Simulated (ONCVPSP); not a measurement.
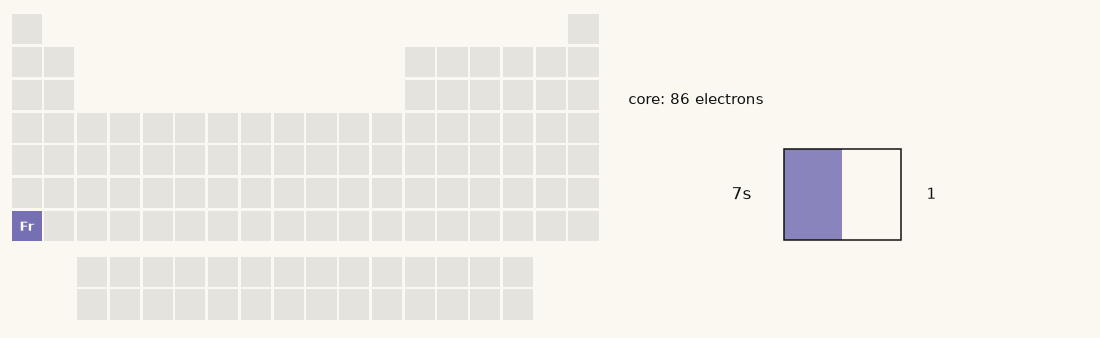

Figure 1. Left, the place of francium in the periodic table; right, the valence shells of the reference configuration: a box for each of the 2l + 1 orbitals, shaded by the share of the shell that is filled, with the electron count at the right. The shells are those of the unaltered input.

# Pseudopotential generation for Fr

- system: francium (Fr, Z = 87), core [Rn], reference valence 7s1, valence charge 1. (This line and the method describe the unaltered input from which the odd one was made.)
- method: ONCV potential, PBE, scalar-relativistic, made with ONCVPSP 4.0.1

### The input
```
# ATOM AND REFERENCE CONFIGURATION
# atsym  z   nc   nv     iexc    psfile
  Fr 87.00   15    1        4      upf
#
#   n    l    f
    1    0    2.00
    2    0    2.00
    2    1    6.00
    3    0    2.00
    3    1    6.00
    3    2   10.00
    4    0    2.00
    4    1    6.00
    4    2   10.00
    4    3   14.00
    5    0    2.00
    5    1    6.00
    5    2   10.00
    6    0    2.00
    6    1    6.00
    7    0    1.00
#
# PSEUDOPOTENTIAL AND OPTIMIZATION
# lmax
    1
#
#   l,   rc,      ep,       ncon, nbas, qcut
    0    3.85    0.00    4    7    1.40
    1    3.75    0.34    4    7    2.00
    2    3.25    0.17    5    9    2.90
#
# LOCAL POTENTIAL
# lloc, lpopt,  rc(5),   dvloc0
    4    1    2.60    2.00
#
# VANDERBILT-KLEINMAN-BYLANDER PROJECTORs
# l, nproj, debl
    0    2    2.30
    1    2    0.40
    2    1    4.00
#
# MODEL CORE CHARGE
# icmod, fcfact, rcfact
    3    5.50    1.80
#
# LOG DERIVATIVE ANALYSIS
# epsh1, epsh2, depsh
   -2.00    5.00    0.02
#
# OUTPUT GRID
# rlmax, drl
    6.00    0.01
#
# TEST CONFIGURATIONS
# ncnf
    2
# nvcnf
#   n    l    f
    1
    7    0    0.50
#
    2
    7    0    0.00
    7    1    1.00
#
```

Hardware: 1 CPU thread, shared host.

Launched with:
```bash
oncvpsp.x < Fr.dat > Fr.out
```

### The program's output (extracts)
```
ONCVPSP  (Optimized Norm-Conservinng Vanderbilt PSeudopotential)
scalar-relativistic version 4.0.1

ONCVPSP  (Optimized Norm-Conservinng Vanderbilt PSeudopotential)
scalar-relativistic version 4.0.1 03/01/2019

While it is not required under the terms of the GNU GPL, it is
suggested that you cite D. R. Hamann, Phys. Rev. B 88, 085117 (2013)
in any publication utilizing these pseudopotentials.

Read ERROR, input data file line  30
Program will stop
```

### Outcome

| quantity | value |
| --- | --- |
| outcome | refused by the program |

### Diagnosis

This input holds a deliberate fault: lmax lowered by one with the lists unchanged. The generator stopped with the message “Read ERROR, input data file line 30”.

Cost: the ONCVPSP run behind this lasted 0.01 s of wall time on one thread (processor not recorded).
